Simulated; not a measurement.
# The crystal structure of BeTe

BeTe (space group P6₃/mmc, No. 194), with a = 4.030 Å and c = 7.102 Å. This is the relaxed structure, by PBEsol.

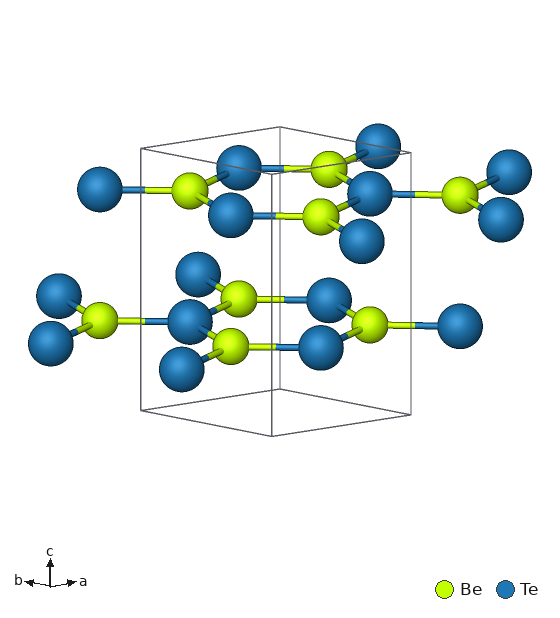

The frame is the conventional cell. Atoms beyond the cell are drawn where they complete the neighbours of those inside.

## Exercises

1. By how many Te atoms is Be surrounded, and in which shape?
2. And seen from Te: to which atoms is it bound?
3. Which formula do these two numbers give?

## Answers

1. Three Te, in a flat triangle, 2.33 Å away.
2. To three Be.
3. Each Be has 3 bonds to Te and each Te has 3 to Be, so there is 3/3 = 1 Te for each Be: BeTe.

This arrangement was built for the calculation; it isn't taken from a measured crystal.

The run (cell relaxation, PBEsol, BeTe, 4 atoms, k-mesh 9×9×6, cutoff 420 eV) took 21 s on 4 threads of Arm Neoverse V1, shared host.
